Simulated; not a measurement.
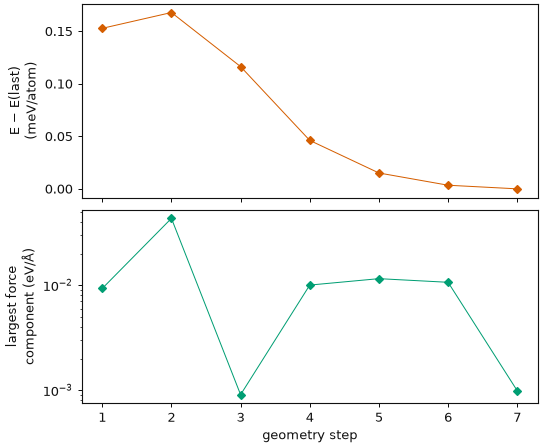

History of a geometry optimisation. The volume is held, while cell shape and atoms may move. A closing SCF on a freshly chosen basis isn't drawn.

```
crystal:
  lattice:
    - [6.1496051219, 0.0, 0.0]
    - [0.0, 4.4927155466, 0.0]
    - [0.0, 0.0, 7.7836096497]
  atoms:
    - { symbol: Th, position: [0.7502445967, 0.25, 0.0830890516] }
    - { symbol: Th, position: [0.2502445967, 0.25, 0.4169109484] }
    - { symbol: Th, position: [0.2497554033, 0.75, 0.9169109484] }
    - { symbol: Th, position: [0.7497554033, 0.75, 0.5830890516] }
    - { symbol: Si, position: [-7.15055e-05, 0.25, 0.7498684595] }
    - { symbol: Si, position: [0.4999284945, 0.25, 0.7501315405] }
    - { symbol: Si, position: [1.0000715055, 0.75, 0.2501315405] }
    - { symbol: Si, position: [0.5000715055, 0.75, 0.2498684595] }
basis:
  ecutwfc: 420
  ecutrho_ratio: 4
kpoints:
  mp_grid: { grid: [4, 6, 4] }
hamiltonian:
  xc: pbe
scf:
  occupations: { method: gaussian, width: 0.05 }
output:
  forces: true
  stress: true
  eigenvalues: true
relax:
  f_tol: 0.01
  max_steps: 40
  cell: { stress_tol: 0.1, fix: [volume] }
```

Run as:
```bash
dft run input.yaml --threads 8 --pin off --max-ram 12288MiB --backend cpu --events-out ev --progress --plain --runs-dir out
```

Question: How did it end, and what did it gain?

Answer: The optimisation met its thresholds at geometry 7, counting the start as the first. The energy fell by about 0.15 meV/atom from the first step to the last. Step 2 went uphill and was rejected by the line search. The largest force component goes from about 9 × 10⁻³ eV/Å at the start to 10⁻³ eV/Å at the end, with a peak of 0.043 eV/Å at step 2.

The PBE fixed-volume relaxation behind this (8 atoms in its input) needed 36 s (wall time) on 8 threads (processor not recorded). The program was a development build.
